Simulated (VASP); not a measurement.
# Run report: TiPbO4, geometry relaxation (part 1 of 2)

TiPbO4 (Cmmm, 6 atoms in the cell), computed with Kohn-Sham DFT of a periodic cell, PBE, VASP PAW PBE potentials, recommended, no spin polarisation (VASP 6.6.1).

The structure was built on a prototype by a generator; it need not be a known phase.

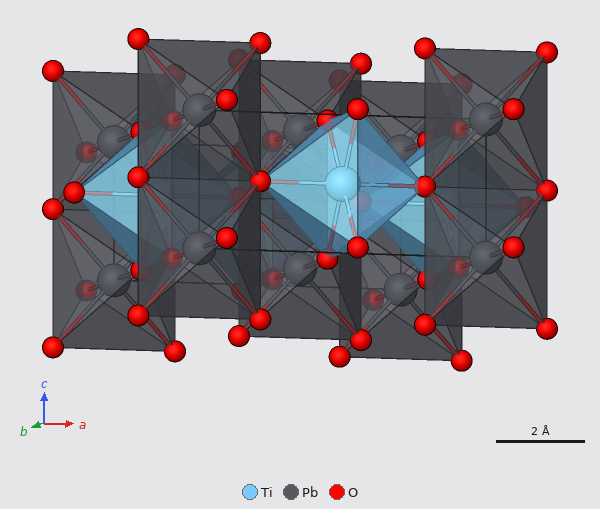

**Figure 1.** The input geometry (polyhedral view of the cell 2 times as large as that of the calculation, set on its symmetry axes, seen at an oblique angle; polyhedra are completed across the faces of the cell). An atom can appear more than once, as a periodic image.

Key numbers:

| quantity | value |
| --- | --- |
| outcome | converged |
| space group (tolerance 0.01 Å) | Cmmm (65) |
| electrons treated | 50 |
| free energy | −42.4728 eV |
| gap on the k-point mesh | 0.57 eV |
| pressure | 0.00 GPa |
| final volume | 75.71 Å³ |
| largest force (length of the vector) at the end | 0.003 eV/Å |
| final cell | a = 4.877 Å, b = 4.877 Å, c = 3.183 Å, α = 90.00°, β = 90.00°, γ = 90.33° |
| hardware | 4 threads of Intel Xeon @ 2.50GHz (Skylake/Cascade Lake), 176 GiB of memory available, shared host |
| wall time | 1.9 min (CPU time 7.6 min) |
| peak memory | 0.3 GiB |

Spin–orbit coupling is left out, which matters for Pb.

INCAR:
```
ALGO = Normal
EDIFF = 1E-6
EDIFFG = -0.01
ENCUT = 520
GGA = PE
IBRION = 2
ISIF = 3
ISMEAR = 0
KPAR = 4
LASPH = True
LCHARG = False
LREAL = False
LWAVE = False
NELM = 120
NSW = 90
PREC = Accurate
SIGMA = 0.1
```

KPOINTS:
```
k-points
0
Gamma
  6 6 10
```

POSCAR:
```
TiPbO4
1.0
    3.4290000000     -3.4560000000      0.0000000000
    3.4290000000      3.4560000000      0.0000000000
    0.0000000000      0.0000000000      3.1900000000
Ti Pb O
1 1 4
Direct
    0.5000000000      0.5000000000      0.5000000000
    0.0000000000      0.0000000000      0.0000000000
    0.2127442400      0.2127442400      0.5000000000
    0.7872557600      0.7872557600      0.5000000000
    0.6773726900      0.3226273100      0.0000000000
    0.3226273100      0.6773726900      0.0000000000
```

Launched with:
```bash
cat potpaw_PBE.64/Ti_sv/POTCAR potpaw_PBE.64/Pb_d/POTCAR potpaw_PBE.64/O/POTCAR > POTCAR
mpirun -np 4 vasp_std > vasp.out
```

OSZICAR:
```
N       E                     dE             d eps       ncg     rms          rms(c)
DAV:   1     0.691181685956E+03    0.69118E+03   -0.25604E+04  4688   0.199E+03
DAV:   2     0.539811076918E+02   -0.63720E+03   -0.60717E+03  5084   0.566E+02
DAV:   3    -0.487936890178E+02   -0.10277E+03   -0.10095E+03  7090   0.225E+02
DAV:   4    -0.540147680108E+02   -0.52211E+01   -0.52032E+01  7040   0.474E+01
DAV:   5    -0.542551522239E+02   -0.24038E+00   -0.24031E+00  6480   0.834E+00    0.231E+01
DAV:   6    -0.427682255833E+02    0.11487E+02   -0.68424E+01  6942   0.809E+01    0.919E+00
DAV:   7    -0.427140725031E+02    0.54153E-01   -0.10994E+01  6394   0.280E+01    0.618E+00
DAV:   8    -0.424864113006E+02    0.22766E+00   -0.74311E-01  6058   0.890E+00    0.317E+00
DAV:   9    -0.425062734450E+02   -0.19862E-01   -0.47248E-01  6640   0.629E+00    0.173E+00
DAV:  10    -0.424727004097E+02    0.33573E-01   -0.17125E-01  6370   0.439E+00    0.367E-01
DAV:  11    -0.424723924271E+02    0.30798E-03   -0.24120E-02  6912   0.143E+00    0.149E-01
DAV:  12    -0.424721197002E+02    0.27273E-03   -0.22189E-03  7190   0.542E-01    0.747E-02
DAV:  13    -0.424720849897E+02    0.34710E-04   -0.84775E-04  7184   0.378E-01    0.291E-02
DAV:  14    -0.424720815769E+02    0.34128E-05   -0.14409E-04  7196   0.130E-01    0.460E-03
DAV:  15    -0.424720822964E+02   -0.71954E-06   -0.92366E-06  7172   0.278E-02
   1 F= -.42472082E+02 E0= -.42472082E+02  d E =-.424721E+02
       N       E                     dE             d eps       ncg     rms          rms(c)
DAV:   1    -0.424753770458E+02   -0.32955E-02   -0.20352E-01  5088   0.412E+00    0.349E-01
DAV:   2    -0.424736502325E+02    0.17268E-02   -0.87778E-03  5846   0.982E-01    0.200E-01
DAV:   3    -0.424727262114E+02    0.92402E-03   -0.17787E-03  6380   0.501E-01    0.595E-02
DAV:   4    -0.424726910719E+02    0.35140E-04   -0.31947E-04  7196   0.155E-01    0.212E-02
DAV:   5    -0.424726851844E+02    0.58875E-05   -0.37047E-05  7116   0.579E-02    0.154E-02
DAV:   6    -0.424726832478E+02    0.19366E-05   -0.94320E-06  6232   0.381E-02    0.330E-03
DAV:   7    -0.424726834129E+02   -0.16507E-06   -0.98498E-07  3488   0.933E-03
   2 F= -.42472683E+02 E0= -.42472683E+02  d E =-.601116E-03
       N       E                     dE             d eps       ncg     rms          rms(c)
DAV:   1    -0.424726848206E+02   -0.15728E-05   -0.10104E-04  5250   0.911E-02    0.756E-03
DAV:   2    -0.424726840762E+02    0.74439E-06   -0.43462E-06  5380   0.221E-02
   3 F= -.42472684E+02 E0= -.42472684E+02  d E =-.601780E-03
       N       E                     dE             d eps       ncg     rms          rms(c)
DAV:   1    -0.424732579372E+02   -0.57312E-03   -0.35220E-02  4928   0.171E+00    0.141E-01
DAV:   2    -0.424729546428E+02    0.30329E-03   -0.15677E-03  5846   0.400E-01    0.892E-02
DAV:   3    -0.424728395949E+02    0.11505E-03   -0.37518E-04  6982   0.180E-01    0.486E-02
DAV:   4    -0.424727855037E+02    0.54091E-04   -0.12889E-04  7364   0.135E-01    0.139E-02
DAV:   5    -0.424727844443E+02    0.10595E-05   -0.21786E-05  6796   0.393E-02    0.606E-03
DAV:   6    -0.424727840400E+02    0.40429E-06   -0.15303E-06  3646   0.109E-02
   4 F= -.42472784E+02 E0= -.42472784E+02  d E =-.999638E-04
```

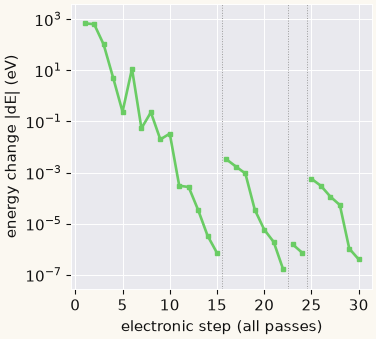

**Figure 2.** Convergence of the self-consistent field: energy change |dE| against the electronic step. Each stretch between dotted lines is the SCF of one geometry step of a relaxation. The 4 ionic steps take 2 to 15 electronic steps each. The density is held fixed in the first few steps, and dE rises again when its update begins.

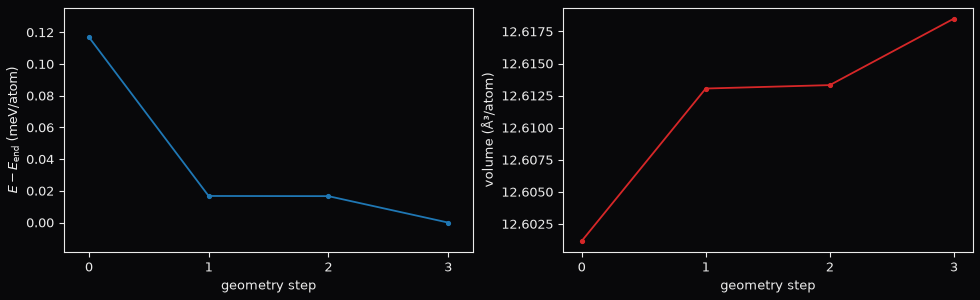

**Figure 3.** Progress of the relaxation, step by step (steps are counted from 0). After 3 geometry steps the energy has fallen by 0.1 meV per atom. The largest force component goes from 0.027 to 0.0033 eV/Å. The atoms keep their places relative to the cell (all moves are under 0.005 Å). 

Parts of OUTCAR:
```
EDIFF = 1E-6
   EDIFFG = -0.01
   ENCUT = 520
   GGA = PE
   IBRION = 2
   ISIF = 3
   ISMEAR = 0
   LASPH = True
   LREAL = False
   NELM = 120
   NSW = 90
   PREC = Accurate

 ion  position               nearest neighbor table
   1  0.500  0.500  0.500-   3 1.97   4 1.97   5 2.01   6 2.01   5 2.01   6 2.01
   2  0.000  0.000  0.000-   3 2.16   4 2.16   3 2.16   4 2.16   5 2.23   6 2.23
   3  0.213  0.213  0.500-   1 1.97   2 2.16   2 2.16
   4  0.787  0.787  0.500-   1 1.97   2 2.16   2 2.16
   5  0.677  0.323  0.000-   1 2.01   1 2.01   2 2.23
   6  0.323  0.677  0.000-   1 2.01   1 2.01   2 2.23

  LATTYP: Found a base centered orthorhombic cell.
 ALAT       =     6.8580000000
 B/A-ratio  =     1.0078740157
 C/A-ratio  =     0.4651501896

  Lattice vectors:

 A1 = (   3.4290000000,  -3.4560000000,   0.0000000000)
 A2 = (   3.4290000000,   3.4560000000,   0.0000000000)
 A3 = (   0.0000000000,   0.0000000000,   3.1900000000)

Analysis of symmetry for initial positions (statically):
=====================================================================
 Subroutine PRICEL returns:
 Original cell was already a primitive cell.

 Routine SETGRP: Setting up the symmetry group for a
 base centered orthorhombic supercell.

 Subroutine GETGRP returns: Found  8 space group operations
 (whereof  8 operations were pure point group operations)
 out of a pool of  8 trial point group operations.

The static configuration has the point symmetry D_2h.

Analysis of symmetry for dynamics (positions and initial velocities):
=====================================================================
 Subroutine PRICEL returns:
 Original cell was already a primitive cell.

 Routine SETGRP: Setting up the symmetry group for a
 base centered orthorhombic supercell.

 Subroutine GETGRP returns: Found  8 space group operations
 (whereof  8 operations were pure point group operations)
 out of a pool of  8 trial point group operations.

The dynamic configuration has the point symmetry D_2h.

 Subroutine INISYM returns: Found  8 space group operations
 (whereof  8 operations are pure point group operations),
 and found     1 'primitive' translations

----------------------------------------------------------------------------------------

                                     Primitive cell

  volume of cell :      75.6070

  direct lattice vectors                    reciprocal lattice vectors
     3.429000000 -3.456000000  0.000000000     0.145815106 -0.144675926  0.000000000
     3.429000000  3.456000000  0.000000000     0.145815106  0.144675926  0.000000000
     0.000000000  0.000000000  3.190000000     0.000000000  0.000000000  0.313479624

  length of vectors
     4.868467623  4.868467623  3.190000000     0.205409758  0.205409758  0.313479624

  position of ions in fractional coordinates (direct lattice)
     0.500000000  0.500000000  0.500000000
     0.000000000  0.000000000  0.000000000
     0.212744240  0.212744240  0.500000000
     0.787255760  0.787255760  0.500000000
     0.677372690  0.322627310  0.000000000
     0.322627310  0.677372690  0.000000000

  ion indices of the primitive-cell ions
   primitive index   ion index
                 1           1
                 2           2
                 3           3
                 4           4
                 5           5
                 6           6

----------------------------------------------------------------------------------------

 KPOINTS: k-points

Automatic generation of k-mesh.
 Grid dimensions read from file:
 generate k-points for:    6    6   10

 Generating k-lattice:

  Cartesian coordinates                     Fractional coordinates (reciprocal lattice)
     0.024302518 -0.024112654  0.000000000     0.166666667  0.000000000  0.000000000
     0.024302518  0.024112654  0.000000000     0.000000000  0.166666667  0.000000000
     0.000000000  0.000000000  0.031347962     0.000000000  0.000000000  0.100000000

  Length of vectors
     0.034234960  0.034234960  0.031347962

  Shift w.r.t. Gamma in fractional coordinates (k-lattice)
     0.000000000  0.000000000  0.000000000

 Subroutine IBZKPT returns following result:
 ===========================================

 Found     78 irreducible k-points:

 Following reciprocal coordinates:
            Coordinates               Weight
  0.000000  0.000000  0.000000      1.000000
  0.166667 -0.000000  0.000000      4.000000
  0.333333  0.000000  0.000000      4.000000
  0.500000  0.000000  0.000000      2.000000
  0.166667  0.166667  0.000000      2.000000
  0.333333  0.166667  0.000000      4.000000
  0.500000  0.166667  0.000000      4.000000
 -0.333333  0.166667  0.000000      4.000000
 -0.166667  0.166667  0.000000      2.000000
  0.333333  0.333333  0.000000      2.000000
  0.500000  0.333333  0.000000      4.000000
 -0.333333  0.333333  0.000000      2.000000
  0.500000  0.500000  0.000000      1.000000
  0.000000  0.000000  0.100000      2.000000
  0.166667 -0.000000  0.100000      8.000000
  0.333333  0.000000  0.100000      8.000000
  0.500000  0.000000  0.100000      4.000000
  0.166667  0.166667  0.100000      4.000000
  0.333333  0.166667  0.100000      8.000000
  0.500000  0.166667  0.100000      8.000000
 -0.333333  0.166667  0.100000      8.000000
 -0.166667  0.166667  0.100000      4.000000
  0.333333  0.333333  0.100000      4.000000
  0.500000  0.333333  0.100000      8.000000
 [... further k-points ...]
   k-points           NKPTS =     78   k-points in BZ     NKDIM =     78   number of bands    NBANDS=     30
   number of dos      NEDOS =    301   number of ions     NIONS =      6
   total plane-waves  NPLWV =  31104
   dimension x,y,z NGX =    36 NGY =   36 NGZ =   24
   dimension x,y,z NGXF=    72 NGYF=   72 NGZF=   48
   ions per type =               1   1   4
   NGX,Y,Z   is equivalent  to a cutoff of  12.29, 12.29, 12.51 a.u.
   NGXF,Y,Z  is equivalent  to a cutoff of  24.59, 24.59, 25.02 a.u.
 SYSTEM =  unknown system
   PREC   = accura    normal or accurate (medium, high low for compatibility)
   ISTART =      0    job   : 0-new  1-cont  2-samecut
   ICHARG =      2    charge: 1-file 2-atom 10-const
   ISPIN  =      1    spin polarized calculation?
   LNONCOLLINEAR =      F non collinear calculations
   LSORBIT =      F    spin-orbit coupling
   LASPH  =      T    aspherical Exc in radial PAW
   ENCUT  =  520.0 eV  38.22 Ry    6.18 a.u.   9.05  9.05  5.93*2*pi/ulx,y,z
   NELM   =    120;   NELMIN=  2; NELMDL= -5     # of ELM steps
   EDIFF  = 0.1E-05   stopping-criterion for ELM
   LREAL  =      F    real-space projection
   EDIFFG = -.1E-01   stopping-criterion for IOM
   NSW    =     90    number of steps for IOM
   IBRION =      2    ionic relax: 0-MD 1-quasi-New 2-CG
   NFREE  =      1    steps in history (QN), initial steepest desc. (CG)
   ISIF   =      3    stress and relaxation
   ISYM   =      2    0-nonsym 1-usesym 2-fastsym
   POTIM  = 0.5000    time-step for ionic-motion
   TEBEG  =    0.0;   TEEND  =   0.0 temperature during run
   PSTRESS=    0.0 pullay stress
   NELECT =      50.0000    total number of electrons
   NUPDOWN=      -1.0000    fix difference up-down
   EMIN   =  10.00;   EMAX   =-10.00  energy-range for DOS
   EFERMI =   0.00;   METHOD = LEGACY
   ISMEAR =     0;   SIGMA  =   0.10  broadening in eV -4-tet -1-fermi 0-gaus
   EFERMI_NEDOS =   21; number of points for ismear=-14 and -15
   IALGO  =     38    algorithm
   IMIX   =      4    mixing-type and parameters
     AMIX     =   0.40;   BMIX     =  1.00
     AMIX_MAG =   1.60;   BMIX_MAG =  1.00
  volume/ion in A,a.u.               =      12.60        85.04
  Fermi-wavevector in a.u.,A,eV,Ry     =   1.426300  2.695316 27.678761  2.034332
  Thomas-Fermi vector in A             =   2.546592
   LORBIT       =      0    0 simple, 1 ext, 2 COOP (PROOUT), +10 PAW based schemes
   GGA     = PE    functional components
   LHFCALC =     F    Hartree Fock is set to
   AEXX    =    0.0000 exact exchange contribution
   IVDW    =     0    specifies the selected vdW correction
   LEPSILON=     F    determine dielectric tensor
   LRPA    =     F    only Hartree local field effects (RPA)
 conjugate gradient relaxation of ions
 non-spin polarized calculation
 Gauss-broadening in eV      SIGMA  =   0.10
  energy-cutoff  :      520.00
  volume of cell :       75.61
 maximum number of plane-waves:      2064
   NGX = 19   NGY = 19   NGZ = 11

--------------------------------------- Ionic step        1  -------------------------------------------

 number of electron      49.9999999 magnetization

 Free energy of the ion-electron system (eV)
  ---------------------------------------------------
  ext. energy  EPLUGINS =         0.00000000
  ---------------------------------------------------
  free energy    TOTEN  =       -42.47208230 eV

  energy without entropy =      -42.47208218  energy(sigma->0) =      -42.47208224

------------------------ aborting loop because EDIFF is reached ----------------------------------------

  FORCE on cell =-STRESS in cart. coord.  units (eV):
  Direction    XX          YY          ZZ          XY          YZ          ZX
  --------------------------------------------------------------------------------------
  -------------------------------------------------------------------------------------
  Total        0.3197156     -0.0167183     -0.1851389      0.0000000      0.0000000      0.0000000
  in kB        6.7750502     -0.3542754     -3.9232537      0.0000000      0.0000000      0.0000000
  external PRESSURE =       0.8325070 kB  Pullay stress =       0.0000000 kB

 VOLUME and BASIS-vectors are now :
 -----------------------------------------------------------------------------
  energy-cutoff  :      520.00
  volume of cell :       75.61
      direct lattice vectors                 reciprocal lattice vectors
     3.429000000 -3.456000000  0.000000000     0.145815106 -0.144675926  0.000000000
     3.429000000  3.456000000  0.000000000     0.145815106  0.144675926  0.000000000
     0.000000000  0.000000000  3.190000000     0.000000000  0.000000000  0.313479624

 POSITION                                       TOTAL-FORCE (eV/Angst)
 -----------------------------------------------------------------------------------
      3.42900      0.00000      1.59500         0.000000     -0.000000     -0.000000
      0.00000      0.00000      0.00000         0.000000     -0.000000     -0.000000
      1.45900      0.00000      1.59500        -0.026803      0.000000     -0.000000
      5.39900      0.00000      1.59500         0.026803      0.000000      0.000000
      3.42900     -1.22600      0.00000         0.000000      0.009066      0.000000
      3.42900      1.22600      0.00000         0.000000     -0.009066     -0.000000
```
